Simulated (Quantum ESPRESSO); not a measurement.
Run report: NiSi₂, single-point calculation

System: NiSi₂ (3 atoms in the cell).
Method: Kohn-Sham DFT of a periodic cell, PBEsol, PseudoDojo 0.4.1 SR PBEsol standard, no spin polarisation (Quantum ESPRESSO 7.5).

The structure was built on a prototype by a generator; it need not be a known phase.

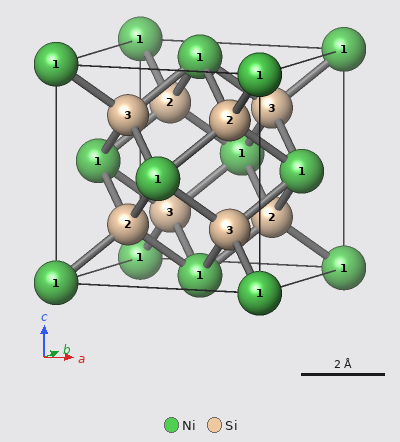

**Figure 1.** The structure as given in the input (ball-and-stick view of the cell 4 times as large as that of the calculation, set on its symmetry axes, seen slightly off an axis; atoms are numbered from 1 in the order of the input).

Summary:

| quantity | value |
| --- | --- |
| outcome | converged |
| space group (tolerance 0.01 Å) | Fm-3m (225) |
| electrons treated | 26 |
| free energy | −4793.6478 eV |
| Fermi energy | 13.968 eV |
| gap on the k-point mesh | none (metallic) |
| pressure | 4.54 GPa |
| largest force (length of the vector) | under 0.001 eV/Å |
| hardware | 1 thread of Arm Neoverse V1, 24 GiB of memory available, shared host |
| wall time | 4.1 min |
| peak memory | 0.25 GiB |

The run has no spin polarisation, so a magnetic state may lie lower.

Input file:
```
&CONTROL
  calculation = 'scf'
  prefix = 'pwscf'
  outdir = './tmp'
  pseudo_dir = './pseudo'
  tprnfor = .true.
  tstress = .true.
  disk_io = 'nowf'
/
&SYSTEM
  ibrav = 0
  nat = 3
  ntyp = 2
  ecutwfc = 98
  nbnd = 20
  occupations = 'smearing'
  smearing = 'mp'
  degauss = 0.00734986
/
&ELECTRONS
  conv_thr = 6d-10
  electron_maxstep = 120
  mixing_beta = 0.5
/
ATOMIC_SPECIES
Ni    58.6934 Ni.upf
Si    28.0850 Si.upf
CELL_PARAMETERS angstrom
   0.0000000000    2.6706180600    2.6706180600
   2.6706180600    0.0000000000    2.6706180600
   2.6706180600    2.6706180600    0.0000000000
ATOMIC_POSITIONS crystal
Ni     0.0000000000    0.0000000000    0.0000000000
Si     0.2500000000    0.2500000000    0.2500000000
Si     0.7500000000    0.7500000000    0.7500000000
K_POINTS automatic
16 16 16 0 0 0
```

Command:
```bash
OMP_NUM_THREADS=1 pw.x -in pw.in > pw.out
```

Output:
```
This program is part of the open-source Quantum ESPRESSO suite
     for quantum simulation of materials; please cite
         "P. Giannozzi et al., J. Phys.:Condens. Matter 21 395502 (2009);
         "P. Giannozzi et al., J. Phys.:Condens. Matter 29 465901 (2017);
         "P. Giannozzi et al., J. Chem. Phys. 152 154105 (2020);
          URL
     in publications or presentations arising from this work. More details at

     Message from routine setup:
     using ibrav=0 with symmetry is DISCOURAGED, use correct ibrav instead

     G-vector sticks info
     --------------------
     sticks:   dense  smooth     PW     G-vecs:    dense   smooth      PW
     Sum        1381    1381    409                33775    33775    5329

     Using Slab Decomposition

     bravais-lattice index     =            0
     lattice parameter (alat)  =       7.1372  a.u.
     unit-cell volume          =     257.0762 (a.u.)^3
     number of atoms/cell      =            3
     number of atomic types    =            2
     number of electrons       =        26.00
     number of Kohn-Sham states=           20
     kinetic-energy cutoff     =      98.0000  Ry
     charge density cutoff     =     392.0000  Ry
     scf convergence threshold =      6.0E-10
     mixing beta               =       0.5000
     number of iterations used =            8  plain     mixing
     Exchange-correlation= PBESOL
                           (   1   4  10   8   0   0   0)

     celldm(1)=   7.137164  celldm(2)=   0.000000  celldm(3)=   0.000000
     celldm(4)=   0.000000  celldm(5)=   0.000000  celldm(6)=   0.000000

     crystal axes: (cart. coord. in units of alat)
               a(1) = (   0.000000   0.707107   0.707107 )
               a(2) = (   0.707107   0.000000   0.707107 )
               a(3) = (   0.707107   0.707107   0.000000 )

     reciprocal axes: (cart. coord. in units 2 pi/alat)
               b(1) = ( -0.707107  0.707107  0.707107 )
               b(2) = (  0.707107 -0.707107  0.707107 )
               b(3) = (  0.707107  0.707107 -0.707107 )

     PseudoPot. # 1 for Ni read from file:
     Ni.upf
     Pseudo is Norm-conserving + core correction, Zval = 18.0
     Generated using ONCVPSP code by D. R. Hamann
     Using radial grid of 1356 points,  6 beta functions with:
                l(1) =   0
                l(2) =   0
                l(3) =   1
                l(4) =   1
                l(5) =   2
                l(6) =   2

     PseudoPot. # 2 for Si read from file:
     Si.upf
     Pseudo is Norm-conserving + core correction, Zval =  4.0
     Generated using ONCVPSP code by D. R. Hamann
     Using radial grid of 1510 points,  6 beta functions with:
                l(1) =   0
                l(2) =   0
                l(3) =   1
                l(4) =   1
                l(5) =   2
                l(6) =   2

     atomic species   valence    mass     pseudopotential
     Ni               18.00    58.69340     Ni( 1.00)
     Si                4.00    28.08500     Si( 1.00)

     48 Sym. Ops., with inversion, found

   Cartesian axes

     site n.     atom                  positions (alat units)
         1        Ni     tau(   1) = (   0.0000000   0.0000000   0.0000000  )
         2        Si     tau(   2) = (   0.3535534   0.3535534   0.3535534  )
         3        Si     tau(   3) = (   1.0606602   1.0606602   1.0606602  )

     number of k points=   145  Methfessel-Paxton smearing, width (Ry)=  0.0073

     Number of k-points >= 100: set verbosity='high' to print them.

     Dense  grid:    33775 G-vectors     FFT dimensions: (  45,  45,  45)

     Initial potential from superposition of free atoms

     starting charge      25.9986, renormalised to      26.0000
     Starting wfcs are   18 randomized atomic wfcs +    2 random wfcs

     Self-consistent Calculation

     iteration #  1     ecut=    98.00 Ry     beta= 0.50
     Davidson diagonalization with overlap
     ethr =  1.00E-02,  avg # of iterations =  5.2

     total energy              =    -352.20628622 Ry
     estimated scf accuracy    <       0.28687518 Ry

     iteration #  2     ecut=    98.00 Ry     beta= 0.50
     Davidson diagonalization with overlap
     ethr =  1.10E-03,  avg # of iterations =  2.3

     total energy              =    -352.12450930 Ry
     estimated scf accuracy    <       1.61039700 Ry

     iteration #  3     ecut=    98.00 Ry     beta= 0.50
     Davidson diagonalization with overlap
     ethr =  1.10E-03,  avg # of iterations =  2.1

     total energy              =    -352.32360541 Ry
     estimated scf accuracy    <       0.01879052 Ry

     iteration #  4     ecut=    98.00 Ry     beta= 0.50
     Davidson diagonalization with overlap
     ethr =  7.23E-05,  avg # of iterations =  2.8

     total energy              =    -352.32660766 Ry
     estimated scf accuracy    <       0.00034929 Ry

     iteration #  5     ecut=    98.00 Ry     beta= 0.50
     Davidson diagonalization with overlap
     c_bands:  1 eigenvalues not converged
     ethr =  1.34E-06,  avg # of iterations =  5.0

     total energy              =    -352.32657031 Ry
     estimated scf accuracy    <       0.00022234 Ry

     iteration #  6     ecut=    98.00 Ry     beta= 0.50
     Davidson diagonalization with overlap
     ethr =  8.55E-07,  avg # of iterations =  2.0

     total energy              =    -352.32660558 Ry
     estimated scf accuracy    <       0.00041647 Ry

     iteration #  7     ecut=    98.00 Ry     beta= 0.50
     Davidson diagonalization with overlap
     ethr =  8.55E-07,  avg # of iterations =  1.2

     total energy              =    -352.32661006 Ry
     estimated scf accuracy    <       0.00004429 Ry

     iteration #  8     ecut=    98.00 Ry     beta= 0.50
     Davidson diagonalization with overlap
     ethr =  1.70E-07,  avg # of iterations =  2.0

     total energy              =    -352.32661802 Ry
     estimated scf accuracy    <       0.00000105 Ry

     iteration #  9     ecut=    98.00 Ry     beta= 0.50
     Davidson diagonalization with overlap
     ethr =  4.03E-09,  avg # of iterations =  1.8

     total energy              =    -352.32661813 Ry
     estimated scf accuracy    <       0.00000009 Ry

     iteration # 10     ecut=    98.00 Ry     beta= 0.50
     Davidson diagonalization with overlap
     ethr =  3.30E-10,  avg # of iterations =  2.0

     total energy              =    -352.32661814 Ry
     estimated scf accuracy    <          7.3E-09 Ry

     iteration # 11     ecut=    98.00 Ry     beta= 0.50
     Davidson diagonalization with overlap
     ethr =  2.79E-11,  avg # of iterations =  2.2

     total energy              =    -352.32661814 Ry
     estimated scf accuracy    <          8.6E-10 Ry

     iteration # 12     ecut=    98.00 Ry     beta= 0.50
     Davidson diagonalization with overlap
     ethr =  3.32E-12,  avg # of iterations =  2.1

     End of self-consistent calculation

     Number of k-points >= 100: set verbosity='high' to print the bands.

     the Fermi energy is    13.9676 ev

!    total energy              =    -352.32661814 Ry
     estimated scf accuracy    <          2.5E-11 Ry
     smearing contrib. (-TS)   =      -0.00001346 Ry
     internal energy E=F+TS    =    -352.32660468 Ry

     The total energy is F=E-TS. E is the sum of the following terms:
     one-electron contribution =    -257.44963926 Ry
     hartree contribution      =     142.09715242 Ry
     xc contribution           =     -48.92785978 Ry
     ewald contribution        =    -188.04625806 Ry

     convergence has been achieved in  12 iterations

     Forces acting on atoms (cartesian axes, Ry/au):

     atom    1 type  1   force =    -0.00000000   -0.00000000   -0.00000000
     atom    2 type  2   force =     0.00000000   -0.00000000    0.00000000
     atom    3 type  2   force =    -0.00000000   -0.00000000    0.00000000

     Total force =     0.000000     Total SCF correction =     0.000000

     Computing stress (Cartesian axis) and pressure

          total   stress  (Ry/bohr**3)                   (kbar)     P=       45.40
   0.00030861   0.00000000   0.00000000           45.40        0.00        0.00
   0.00000000   0.00030861   0.00000000            0.00       45.40        0.00
   0.00000000   0.00000000   0.00030861            0.00        0.00       45.40

=------------------------------------------------------------------------------=
   JOB DONE.
=------------------------------------------------------------------------------=
```

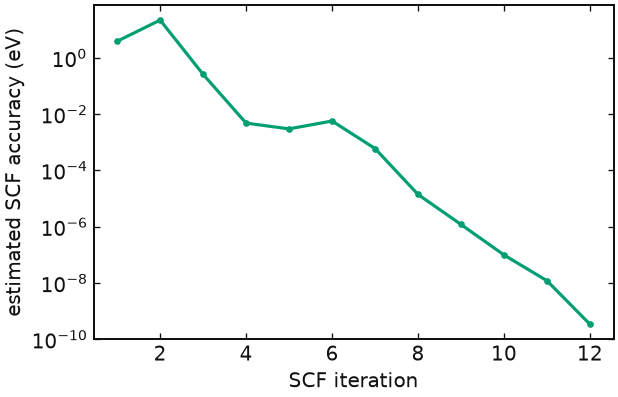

**Figure 2.** Convergence of the self-consistent field: estimated SCF accuracy against the iteration. The field takes 12 iterations in all.
